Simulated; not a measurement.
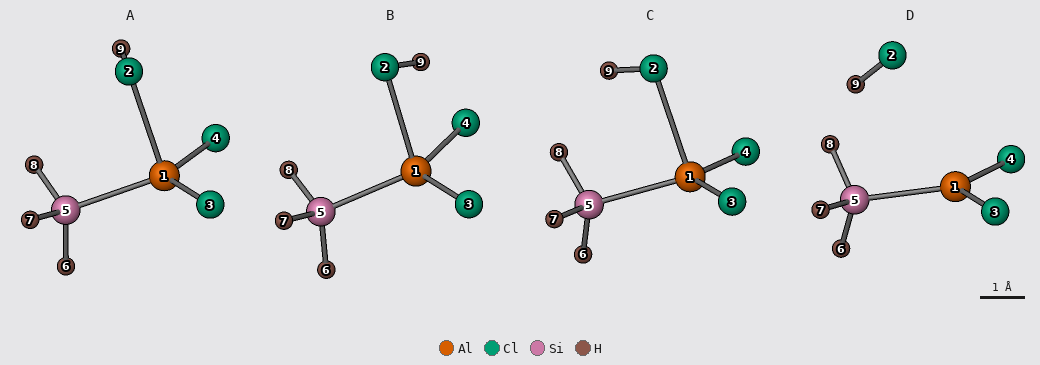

4 geometries from one relaxation of AlSiH$_{4}$Cl$_{3}$, in shuffled order. A ball-and-stick model, seen at a tilt.

The run was meant to prepare an end point of a later path (reaction) calculation, from a guessed geometry; whether the relaxed structure still is that end point isn't judged here.

These are results of an electronic-structure code, RKS PBE/def2-SVP, not measurements. Settings: no spin polarisation; force threshold 0.03 eV/Å; at most 50 steps.

### Put them in the order of the run, from the start to the converged end.

D, C, A, B. They are steps 0, 8, 23, 35, at +6.93 kcal/mol, +2.45 kcal/mol, +1.90 kcal/mol relative to the last. Over 29 accepted moves (35 points after the start) the energy falls by 6.93 kcal/mol. The largest force component goes from 0.85 to 0.03 eV/Å. The line search rejected the trial steps at points 7, 10, 13, 17, 24, 29 of the run, counted from 0. The forces were under the threshold at step 9 (counted from 0), but the run went on from there. H9 moves most after the best rigid fit: 2.01 Å. Largest moves by element: H 2.01 Å, Cl 1.03 Å, Al 0.59 Å, Si 0.42 Å. Among the contacts that change: Al1–Cl2 3.423 → 2.611 Å, Al1–Si5 2.351 → 2.436 Å, Al1–Cl4 2.116 → 2.194 Å, Si5–H8 1.520 → 1.508 Å. New bonds form, among them: Al1–Cl2 (3.42 → 2.61 Å). Among the angles between lasting bonds that change: Cl3–Al1–Cl4 117.6° → 113.5°, H6–Si5–H8 105.9° → 108.1°, Al1–Si5–H7 112.4° → 110.3°. Among other motions, groups turn about Al1–Si5 by about 25°.

Timing: the PBE/def2-SVP relaxation behind this (9 atoms in its input) took 36 s of wall time on 4 threads of Arm Neoverse V2, with a peak memory of 0.17 GiB. The command was `dft run input.yaml --threads 4 --pin off --max-ram 5120MiB --backend cpu --events-out ev --progress --plain --runs-dir out`. The host was shared with other jobs. The program was a development build.
